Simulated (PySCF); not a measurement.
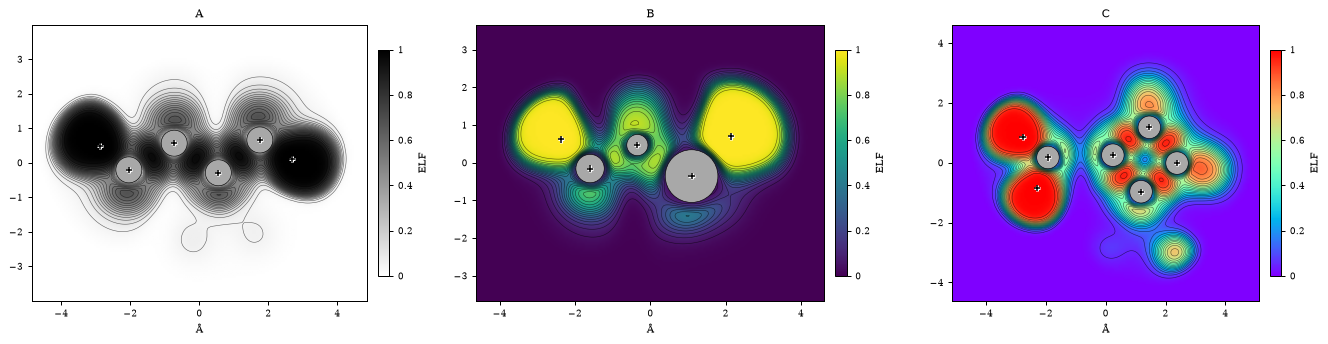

The electron localisation function of 3 systems, each on a plane through atoms (crosses mark nuclei in the plane; grey discs cover the cores).

Level of theory: PySCF 2.14.0, PBE0/pcSseg-1, SCF density, gas phase, non-relativistic.

System 1: C₇H₁₆, the plane of atoms C6, C7 and H22. Geometry: GFN2-xTB, NEB image 0 of 0 to 8.

```yaml
atoms:
  - { symbol: C, position_ang: [-0.7968, 1.9525, 0.7601] }
  - { symbol: C, position_ang: [-0.7297, 1.0087, -0.4356] }
  - { symbol: C, position_ang: [-0.3015, -0.4371, -0.1236] }
  - { symbol: C, position_ang: [-1.3325, -1.1088, 0.7905] }
  - { symbol: C, position_ang: [-0.2635, -1.2117, -1.4460] }
  - { symbol: C, position_ang: [1.0683, -0.5124, 0.5756] }
  - { symbol: C, position_ang: [2.2299, 0.1368, -0.1691] }
  - { symbol: H, position_ang: [0.1759, 2.0642, 1.2312] }
  - { symbol: H, position_ang: [-1.5037, 1.5961, 1.5044] }
  - { symbol: H, position_ang: [-1.1255, 2.9359, 0.4297] }
  - { symbol: H, position_ang: [-0.0427, 1.4271, -1.1741] }
  - { symbol: H, position_ang: [-1.7173, 0.9708, -0.9030] }
  - { symbol: H, position_ang: [-1.3448, -0.6479, 1.7746] }
  - { symbol: H, position_ang: [-1.0924, -2.1624, 0.9168] }
  - { symbol: H, position_ang: [-2.3296, -1.0355, 0.3622] }
  - { symbol: H, position_ang: [-1.2586, -1.2565, -1.8837] }
  - { symbol: H, position_ang: [0.0835, -2.2299, -1.2840] }
  - { symbol: H, position_ang: [0.3965, -0.7324, -2.1644] }
  - { symbol: H, position_ang: [1.3052, -1.5680, 0.7333] }
  - { symbol: H, position_ang: [0.9845, -0.0531, 1.5627] }
  - { symbol: H, position_ang: [2.3771, -0.3199, -1.1442] }
  - { symbol: H, position_ang: [3.1468, 0.0082, 0.4033] }
  - { symbol: H, position_ang: [2.0659, 1.2022, -0.3066] }
```

System 2: C₈H₁₃F, the plane of atoms H20, C7 and H21. Geometry: GFN2-xTB.

```xyz
22

C    -1.8256   -1.1707   -0.3179
C    -1.0411   -0.1832    0.5263
C    -1.5443    1.2714    0.4395
C    -0.2177    1.6936   -0.2058
C     0.3413    0.2810    0.0086
C     1.5525    0.0557    0.9348
C     2.1299   -0.9474   -0.0733
C     1.1318   -0.4278   -1.1080
F     0.5102   -1.3884   -1.8653
H    -1.9026   -0.8267   -1.3456
H    -1.3486   -2.1474   -0.3188
H    -2.8297   -1.2757    0.0892
H    -0.9799   -0.5596    1.5511
H    -1.7305    1.7349    1.4058
H    -2.4210    1.4050   -0.1901
H     0.3269    2.4797    0.3144
H    -0.3065    1.9622   -1.2572
H     2.1672    0.9477    1.0414
H     1.3225   -0.3395    1.9218
H     3.1831   -0.8529   -0.3253
H     1.9098   -1.9786    0.1920
H     1.5618    0.2861   -1.8191
```

System 3: C₂H₈O₂Si (SMILES CO[SiH2]OC), the plane of atoms C1, O2 and Si3. Geometry: PBE0-D3(BJ)/def2-SVP.

```xyz
13

C     2.1046    0.2621    0.3226
O     1.1235    0.6149   -0.6143
Si   -0.0813   -0.4073   -1.1182
O    -1.1354   -0.7936    0.1012
C    -2.0279    0.1109    0.6912
H     2.6732   -0.6328    0.0084
H     1.6704    0.0564    1.3171
H     2.8146    1.0966    0.4248
H    -0.7821    0.3361   -2.2001
H     0.4855   -1.7114   -1.5560
H    -2.5833    0.6994   -0.0626
H    -2.7612   -0.4504    1.2902
H    -1.5093    0.8200    1.3603
```

> Match each panel to its system.

Panel A is system 1, C₇H₁₆: the plane holds C and H. C–C (1.53 Å): the ELF peaks at about 0.95 between the atoms; a shared electron pair. Panel B is system 3, C₂H₈O₂Si: the plane holds C, O, Si and H. C–O (1.40 Å): the ELF peaks at about 0.90 between the atoms; a shared but strongly polarised pair. Panel C is system 2, C₈H₁₃F: the plane holds C and H. C–C (1.54 Å): the ELF peaks at about 0.95 between the atoms (a covalent bond).

Time and hardware: 3 timed runs behind this (PBE0/pcSseg-1 NMR shielding; inputs of 13 to 23 atoms) took 21 s to 1.8 min of wall time each, on one thread of Intel Xeon Platinum 8259CL. The hosts were shared with other jobs.
